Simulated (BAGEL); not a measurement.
# ROHF/cc-pVDZ (density fitting with qzvpp-jkfit) run of BGeNH5 (SMILES B[N][GeH3])

What is the vertical doublet–quartet gap of BGeNH5 at ROHF/cc-pVDZ (density fitting with qzvpp-jkfit)? 

Program for the calculation: BAGEL 1.2.2.

1 further run of the same task is left out (set aside as unsound or not needed).

### Step 1. Starting point

BGeNH5: 8 atoms, total charge 0, spin state doublet. As SMILES, `B[N][GeH3]`. The shape is that of a PBE0-D4/def2-TZVP optimisation.

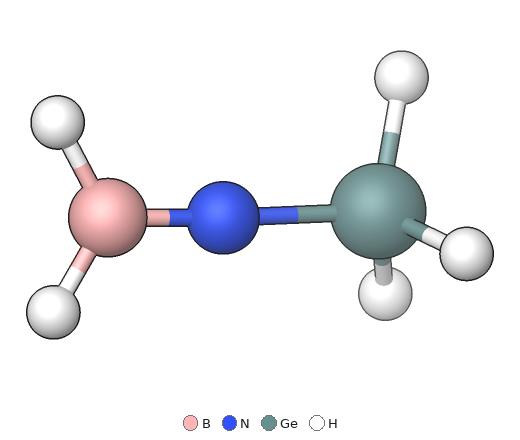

Viewed from a chosen angle; boron pink, nitrogen blue, germanium teal, hydrogen white.

### Step 2. A single-point energy at ROHF/cc-pVDZ (density fitting with qzvpp-jkfit)

The input, input.json:

```json
{ "bagel": [

{
  "title": "molecule",
  "basis": "cc-pvdz.json",
  "df_basis": "qzvpp-jkfit",
  "angstrom": true,
  "geometry": [
    { "atom": "B", "xyz": [   -0.810700,    1.044200,   -1.169800 ] },
    { "atom": "N", "xyz": [   -0.148400,    0.268000,   -0.304200 ] },
    { "atom": "Ge", "xyz": [    0.669800,   -0.823400,    0.900500 ] },
    { "atom": "H", "xyz": [   -1.752600,    0.600200,   -1.782900 ] },
    { "atom": "H", "xyz": [   -0.471400,    2.189900,   -1.345900 ] },
    { "atom": "H", "xyz": [    0.832900,   -0.046400,    2.213800 ] },
    { "atom": "H", "xyz": [    2.031700,   -1.257900,    0.343400 ] },
    { "atom": "H", "xyz": [   -0.259000,   -2.031700,    1.089300 ] }
  ]
},
{ "title": "rohf", "nopen": 1 },
{ "title": "print", "file": "orbitals.molden", "orbitals": true }

]}
```

The basis set cc-pVDZ is read from a file made from the Basis Set Exchange's data (not shown).

Started as:

```
$ BAGEL_NUM_THREADS=1 BAGEL input.json > input.out
```

The log of the run:

```text
* using 1 threads per process

  ===============================================================
  ===============================================================

  *** Geometry ***

  { "atom" : "B", "xyz" : [     -1.532001,      1.973252,     -2.210602 ] },
  { "atom" : "N", "xyz" : [     -0.280435,      0.506447,     -0.574855 ] },
  { "atom" : "Ge", "xyz" : [      1.265739,     -1.556000,      1.701698 ] },
  { "atom" : "H", "xyz" : [     -3.311934,      1.134214,     -3.369193 ] },
  { "atom" : "H", "xyz" : [     -0.890817,      4.138311,     -2.543382 ] },
  { "atom" : "H", "xyz" : [      1.573953,     -0.087683,      4.183476 ] },
  { "atom" : "H", "xyz" : [      3.839357,     -2.377086,      0.648932 ] },
  { "atom" : "H", "xyz" : [     -0.489439,     -3.839357,      2.058479 ] },

  Number of auxiliary basis functions:      508

  Since a DF basis is specified, we compute 2- and 3-index integrals:
    o Being stored without compression. Storage requirement is 0.026 GB

  Number of basis functions:       80
  Number of electrons      :       49

    * METHOD: MOLECULE                             0.45

  *** Open-shell HF ***

  === Nuclear Repulsion ===
   162.9940641148

      * DIIS with orbital gradients will be used.

  === ROHF iteration (cc-pvdz.json) ===
      0      -2157.09019332          0.03701332           0.17
      1      -2157.21828174          0.02928663           0.17
      2      -2157.28224192          0.02014766           0.16
      3      -2157.34820265          0.00322174           0.16
      4      -2157.35267297          0.00140752           0.16
      5      -2157.35389170          0.00050694           0.16
      6      -2157.35419073          0.00007268           0.17
      7      -2157.35428598          0.00001937           0.18
      8      -2157.35429134          0.00000693           0.17
      9      -2157.35429060          0.00000239           0.16
     10      -2157.35429150          0.00000103           0.17
     11      -2157.35429180          0.00000056           0.18
     12      -2157.35429192          0.00000027           0.16
     13      -2157.35429187          0.00000016           0.17
     14      -2157.35429187          0.00000012           0.16
     15      -2157.35429186          0.00000008           0.17
     16      -2157.35429186          0.00000006           0.17
     17      -2157.35429186          0.00000003           0.17
     18      -2157.35429187          0.00000001           0.22
     19      -2157.35429187          0.00000001           0.17
    * SCF iteration converged.

    * S^2 (ROHF) is 0.7500

    * Permanent dipole moment:
           (   -0.348801,     0.450121,    -0.509112) a.u.

    * METHOD: ROHF                                 3.78

    * METHOD: PRINT                                0.01

  ===============================================================
```

Run time: 4.8 s. Hardware: 1 thread of Intel Xeon Platinum 8259CL at 2.50GHz (Skylake/Cascade Lake), shared host; peak memory 0.12 GiB.

### Step 3. The quartet

The input, hf.json:

```json
{ "bagel" : [

{
  "title" : "molecule",
  "basis" : "cc-pvdz.json",
  "df_basis" : "qzvpp-jkfit",
  "angstrom" : true,
  "geometry" : [
    { "atom" : "B", "xyz" : [      -0.810700,       1.044200,      -1.169800 ] },
    { "atom" : "N", "xyz" : [      -0.148400,       0.268000,      -0.304200 ] },
    { "atom" : "Ge", "xyz" : [       0.669800,      -0.823400,       0.900500 ] },
    { "atom" : "H", "xyz" : [      -1.752600,       0.600200,      -1.782900 ] },
    { "atom" : "H", "xyz" : [      -0.471400,       2.189900,      -1.345900 ] },
    { "atom" : "H", "xyz" : [       0.832900,      -0.046400,       2.213800 ] },
    { "atom" : "H", "xyz" : [       2.031700,      -1.257900,       0.343400 ] },
    { "atom" : "H", "xyz" : [      -0.259000,      -2.031700,       1.089300 ] }
  ]
},

{
  "title" : "rohf",
  "charge" : 0,
  "nopen" : 3
},

{
  "title" : "print",
  "file" : "orbitals.molden",
  "orbitals" : true
}

]}
```

The basis set cc-pVDZ is read from a file made from the Basis Set Exchange's data (not shown).

Started as:

```
$ BAGEL_NUM_THREADS=1 BAGEL hf.json > hf.out
```

The log of the run:

```text
* using 1 threads per process

  ===============================================================
  ===============================================================

  *** Geometry ***

  { "atom" : "B", "xyz" : [     -1.532001,      1.973252,     -2.210602 ] },
  { "atom" : "N", "xyz" : [     -0.280435,      0.506447,     -0.574855 ] },
  { "atom" : "Ge", "xyz" : [      1.265739,     -1.556000,      1.701698 ] },
  { "atom" : "H", "xyz" : [     -3.311934,      1.134214,     -3.369193 ] },
  { "atom" : "H", "xyz" : [     -0.890817,      4.138311,     -2.543382 ] },
  { "atom" : "H", "xyz" : [      1.573953,     -0.087683,      4.183476 ] },
  { "atom" : "H", "xyz" : [      3.839357,     -2.377086,      0.648932 ] },
  { "atom" : "H", "xyz" : [     -0.489439,     -3.839357,      2.058479 ] },

  Number of auxiliary basis functions:      508

  Since a DF basis is specified, we compute 2- and 3-index integrals:
    o Being stored without compression. Storage requirement is 0.026 GB

  Number of basis functions:       80
  Number of electrons      :       49

    * METHOD: MOLECULE                             0.39

  *** Open-shell HF ***

  === Nuclear Repulsion ===
   162.9940641148

      * DIIS with orbital gradients will be used.

  === ROHF iteration (cc-pvdz.json) ===
      0      -2156.61678890          0.04893377           0.17
      1      -2156.38769329          0.06283025           0.17
      2      -2155.62083850          0.08256352           0.19
      3      -2157.01144995          0.01434604           0.17
      4      -2157.08320259          0.00537064           0.17
      5      -2157.10574480          0.00558191           0.17
      6      -2157.13410885          0.00448127           0.17
      7      -2157.15428142          0.00091524           0.17
      8      -2157.15526763          0.00041592           0.18
      9      -2157.15560965          0.00037824           0.20
     10      -2157.15579376          0.00018236           0.27
     11      -2157.15584621          0.00011729           0.17
     12      -2157.15587402          0.00006773           0.18
     13      -2157.15588139          0.00002952           0.17
     14      -2157.15589248          0.00001174           0.19
     15      -2157.15588987          0.00000645           0.18
     16      -2157.15589006          0.00000280           0.18
     17      -2157.15588937          0.00000124           0.17
     18      -2157.15588908          0.00000050           0.17
     19      -2157.15588875          0.00000022           0.17
     20      -2157.15588869          0.00000013           0.19
     21      -2157.15588865          0.00000006           0.19
     22      -2157.15588866          0.00000003           0.18
     23      -2157.15588866          0.00000001           0.19
     24      -2157.15588867          0.00000000           0.19
    * SCF iteration converged.

    * S^2 (ROHF) is 3.7500

    * Permanent dipole moment:
           (   -1.194906,     1.448707,    -1.610099) a.u.

    * METHOD: ROHF                                 4.79

    * METHOD: PRINT                                0.01

  ===============================================================
```

Run time: 5.7 s. Hardware: 1 thread of Intel Xeon Platinum 8259CL at 2.50GHz (Skylake/Cascade Lake), shared host; peak memory 0.12 GiB.

### Step 4. Results

Level: ROHF/cc-pVDZ (density fitting with qzvpp-jkfit).

```
                                        quantity           value
                           doublet: total energy  -2157.35429 Eh
                          doublet: dipole moment          1.94 D
                                   doublet: ⟨S²⟩           0.750
                           quartet: total energy  -2157.15589 Eh
                          quartet: dipole moment          6.29 D
                                   quartet: ⟨S²⟩           3.750
vertical energy of the quartet above the doublet        5.399 eV
```

In words: At this shape the quartet lies 5.40 eV (124 kcal/mol) above the doublet.
